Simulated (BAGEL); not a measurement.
# B3LYP/6-31G(d) (density fitting with qzvpp-jkfit, spherical functions) run of CH6GaP (SMILES [CH3][GaH][PH2])

Aim: the energy change on altering one bond length of CH6GaP at B3LYP/6-31G* (density fitting with qzvpp-jkfit, spherical functions), from 2 runs. 

The calculation is run with BAGEL 1.2.2.

2 further runs of the same task are left out: 2 that didn't finish. Runs told in other sessions of the task aren't counted.

**1. Starting point**

The species is CH6GaP (9 atoms), meant as a singlet with charge 0. As SMILES, `[CH3][GaH][PH2]`. The shape comes from GFN2-xTB, which is rough for such elements, and wasn't checked as a minimum. This is one conformer, not always the lowest.

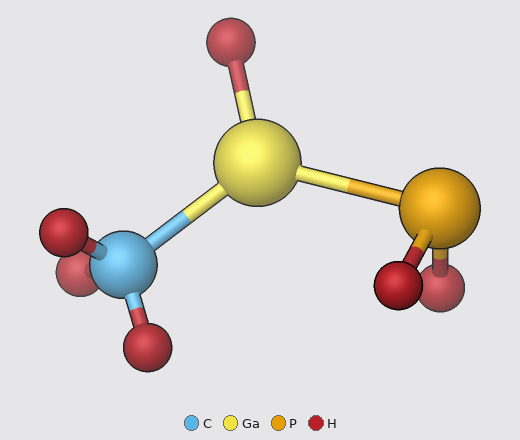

Viewed from a chosen angle; carbon blue, gallium yellow, phosphorus amber, hydrogen red.

**2. The energy at B3LYP/6-31G(d) (density fitting with qzvpp-jkfit, spherical functions)**

Input file job.json:

```json
{ "bagel": [

{
  "title": "molecule",
  "basis": "6-31gs.json",
  "df_basis": "qzvpp-jkfit",
  "angstrom": true,
  "geometry": [
    { "atom": "C", "xyz": [      -0.829830,       1.065430,      -0.632750 ] },
    { "atom": "Ga", "xyz": [       0.794930,      -0.157000,      -0.395180 ] },
    { "atom": "P", "xyz": [       1.168760,      -1.608600,       1.416820 ] },
    { "atom": "H", "xyz": [      -0.537040,       2.119220,      -0.613300 ] },
    { "atom": "H", "xyz": [      -1.322170,       0.884280,      -1.592760 ] },
    { "atom": "H", "xyz": [      -1.566390,       0.906940,       0.161520 ] },
    { "atom": "H", "xyz": [       1.870320,      -0.085030,      -1.588300 ] },
    { "atom": "H", "xyz": [       0.044620,      -2.349870,       1.026650 ] },
    { "atom": "H", "xyz": [       0.376800,      -0.775370,       2.217310 ] }
  ]
},

{ "title": "ks", "xc_func": "b3lyp" },

{ "title": "print", "file": "orbitals.molden", "orbitals": true }

]}
```

The basis set 6-31G* is read from a file made from the Basis Set Exchange's data (not shown).

Run with:

```sh
$ BAGEL_NUM_THREADS=1 BAGEL job.json > job.out
```

The program printed:

```text
* using 1 threads per process

  ===============================================================
  ===============================================================

  *** Geometry ***

  { "atom" : "C", "xyz" : [     -1.568151,      2.013371,     -1.195724 ] },
  { "atom" : "Ga", "xyz" : [      1.502200,     -0.296687,     -0.746782 ] },
  { "atom" : "P", "xyz" : [      2.208636,     -3.039813,      2.677402 ] },
  { "atom" : "H", "xyz" : [     -1.014859,      4.004745,     -1.158969 ] },
  { "atom" : "H", "xyz" : [     -2.498539,      1.671047,     -3.009880 ] },
  { "atom" : "H", "xyz" : [     -2.960048,      1.713868,      0.305229 ] },
  { "atom" : "H", "xyz" : [      3.534393,     -0.160683,     -3.001452 ] },
  { "atom" : "H", "xyz" : [      0.084320,     -4.440611,      1.940087 ] },
  { "atom" : "H", "xyz" : [      0.712049,     -1.465237,      4.190109 ] },

  Number of auxiliary basis functions:      577

  Since a DF basis is specified, we compute 2- and 3-index integrals:
    o Being stored without compression. Storage requirement is 0.027 GB

  Number of basis functions:       76
  Number of electrons      :       58

    * METHOD: MOLECULE                             0.39

  *** Kohn-Sham DFT ***

    * Removing 15127 points whose weight is below 1.00e-10
    * Grid points: 119027

  === Nuclear Repulsion ===
   238.9285342440

       - DIIS with orbital gradients will be used.

  === KS iteration (b3lyp / 6-31gs.json) ===
      0      -2228.17829205          0.09350787           0.46
      1      -2050.91528852          0.20436210           0.42
      2      -2224.82416625          0.10085667           0.41
      3      -2226.32857543          0.16841981           0.41
      4      -2236.93666259          0.14940611           0.41
      5      -2235.51739764          0.14179138           0.41
      6      -2237.93438658          0.14537224           0.41
      7      -2235.06293698          0.14389315           0.42
      8      -2230.00871746          0.12462525           0.42
      9      -2304.22026125          0.06637369           0.42
     10      -2253.36181042          0.25184361           0.42
     11      -2249.09994468          0.21811307           0.42
     12      -2248.99206013          0.22519416           0.41
     13      -2252.38405773          0.26248612           0.41
     14      -2294.12826560          0.09535819           0.41
     15      -2273.80687032          0.12712121           0.42
     16      -2304.81535433          0.06685782           0.41
     17      -2307.27898558          0.02833862           0.42
     18      -2306.06608054          0.03974326           0.42
     19      -2307.61059680          0.00982659           0.42
     20      -2307.65883510          0.00672259           0.42
     21      -2307.68299543          0.00082330           0.41
     22      -2307.68330773          0.00027789           0.41
     23      -2307.68334509          0.00006570           0.42
     24      -2307.68334644          0.00001929           0.42
     25      -2307.68334672          0.00000411           0.42
     26      -2307.68334673          0.00000186           0.41
     27      -2307.68334673          0.00000049           0.41
     28      -2307.68334673          0.00000014           0.41
     29      -2307.68334673          0.00000004           0.42
     30      -2307.68334673          0.00000001           0.42
     31      -2307.68334673          0.00000001           0.42
    * SCF iteration converged.

    * Permanent dipole moment:
           (    0.510471,    -0.270003,     0.052043) a.u.

    * METHOD: KS                                  13.95

    * METHOD: PRINT                                0.01

  ===============================================================
```

It took 15 s on 1 thread of Arm Neoverse V1, shared host; peak memory 0.48 GiB.

**3. The distorted shape, same level**

Input file job.json:

```json
{ "bagel": [

{
  "title": "molecule",
  "basis": "6-31gs.json",
  "df_basis": "qzvpp-jkfit",
  "angstrom": true,
  "geometry": [
    { "atom": "C", "xyz": [      -0.239021,       1.282810,       0.519264 ] },
    { "atom": "Ga", "xyz": [       1.385739,       0.060380,       0.756834 ] },
    { "atom": "P", "xyz": [       1.759569,      -1.391220,       2.568834 ] },
    { "atom": "H", "xyz": [       0.053769,       2.336600,       0.538714 ] },
    { "atom": "H", "xyz": [      -1.322170,       0.884280,      -1.592760 ] },
    { "atom": "H", "xyz": [      -0.975581,       1.124320,       1.313534 ] },
    { "atom": "H", "xyz": [       2.461129,       0.132350,      -0.436286 ] },
    { "atom": "H", "xyz": [       0.635429,      -2.132490,       2.178664 ] },
    { "atom": "H", "xyz": [       0.967609,      -0.557990,       3.369324 ] }
  ]
},

{
  "title": "ks",
  "xc_func": "b3lyp"
},

{
  "title": "print",
  "file": "orbitals.molden",
  "orbitals": true
}

]}
```

The basis set 6-31G* is read from a file made from the Basis Set Exchange's data (not shown).

Run with:

```sh
$ BAGEL_NUM_THREADS=1 BAGEL job.json > job.out
```

The program printed:

```text
* using 1 threads per process

  ===============================================================
  ===============================================================

  *** Geometry ***

  { "atom" : "C", "xyz" : [     -0.451684,      2.424160,      0.981267 ] },
  { "atom" : "Ga", "xyz" : [      2.618667,      0.114102,      1.430209 ] },
  { "atom" : "P", "xyz" : [      3.325104,     -2.629025,      4.854393 ] },
  { "atom" : "H", "xyz" : [      0.101609,      4.415534,      1.018022 ] },
  { "atom" : "H", "xyz" : [     -2.498539,      1.671047,     -3.009880 ] },
  { "atom" : "H", "xyz" : [     -1.843581,      2.124657,      2.482220 ] },
  { "atom" : "H", "xyz" : [      4.650860,      0.250105,     -0.824461 ] },
  { "atom" : "H", "xyz" : [      1.200787,     -4.029822,      4.117078 ] },
  { "atom" : "H", "xyz" : [      1.828516,     -1.054448,      6.367100 ] },

  Number of auxiliary basis functions:      577

  Since a DF basis is specified, we compute 2- and 3-index integrals:
    o Being stored without compression. Storage requirement is 0.027 GB

  Number of basis functions:       76
  Number of electrons      :       58

    * METHOD: MOLECULE                             0.38

  *** Kohn-Sham DFT ***

    * Removing 14032 points whose weight is below 1.00e-10
    * Grid points: 120122

  === Nuclear Repulsion ===
   234.9866398639

       - DIIS with orbital gradients will be used.

  === KS iteration (b3lyp / 6-31gs.json) ===
      0      -2228.91132098          0.09303226           0.46
      1      -2054.52534290          0.19579768           0.41
      2      -2225.50205313          0.10250956           0.41
      3      -2232.07932513          0.14340455           0.41
      4      -2243.62658057          0.16144211           0.41
      5      -2243.29944043          0.16741787           0.41
      6      -2243.62326713          0.17638970           0.41
      7      -2237.68074112          0.14452016           0.42
      8      -2230.51202094          0.12373745           0.41
      9      -2301.50447765          0.06023484           0.41
     10      -2264.68037309          0.30380825           0.41
     11      -2282.28746705          0.26355634           0.41
     12      -2273.30423083          0.30334570           0.41
     13      -2276.86388848          0.29492845           0.42
     14      -2295.37214081          0.08047795           0.42
     15      -2173.30429139          0.15346478           0.41
     16      -2302.01438353          0.10192250           0.42
     17      -2306.95718126          0.03637987           0.42
     18      -2306.69971438          0.03657208           0.41
     19      -2306.94262363          0.02848733           0.41
     20      -2307.38931326          0.01485002           0.41
     21      -2307.50560600          0.00280045           0.42
     22      -2307.50888087          0.00158615           0.42
     23      -2307.51029468          0.00045263           0.42
     24      -2307.51041841          0.00017188           0.42
     25      -2307.51043761          0.00003674           0.42
     26      -2307.51043834          0.00000760           0.42
     27      -2307.51043836          0.00000819           0.42
     28      -2307.51043840          0.00000052           0.42
     29      -2307.51043840          0.00000031           0.42
     30      -2307.51043840          0.00000006           0.42
     31      -2307.51043840          0.00000005           0.42
     32      -2307.51043840          0.00000003           0.41
     33      -2307.51043840          0.00000001           0.42
    * SCF iteration converged.

    * Permanent dipole moment:
           (    0.177443,    -0.257968,    -0.579033) a.u.

    * METHOD: KS                                  14.77

    * METHOD: PRINT                                0.01

  ===============================================================
```

Run time: 15 s. Hardware: 1 thread of Arm Neoverse V1, shared host; peak memory 0.48 GiB.

**4. What came out**

Level: B3LYP/6-31G* (density fitting with qzvpp-jkfit, spherical functions).

| quantity | value |
| --- | --- |
| first shape: total energy | -2307.68335 Eh |
| first shape: dipole moment | 1.47 D |
| first shape: HOMO energy | -6.80 eV |
| first shape: LUMO energy | -1.71 eV |
| first shape: HOMO–LUMO gap | 5.09 eV |
| distorted shape: total energy | -2307.51044 Eh |
| distorted shape: dipole moment | 1.67 D |
| distorted shape: HOMO energy | -6.75 eV |
| distorted shape: LUMO energy | -3.41 eV |
| distorted shape: HOMO–LUMO gap | 3.34 eV |
| energy change with the C1–H5 bond stretched from 1.094 to 2.407 Å | 4.705 eV |

**Reading.** One bond (distorted shape) is far stretched, which a spin-restricted single reference describes badly; a broken-symmetry solution may lie lower. With the C1–H5 bond stretched from 1.094 to 2.407 Å the energy rises by 4.71 eV (454 kJ/mol). The first shape isn't relaxed at this level, so the change isn't measured from a minimum. A restricted reference can't describe the breaking bond well at this length.
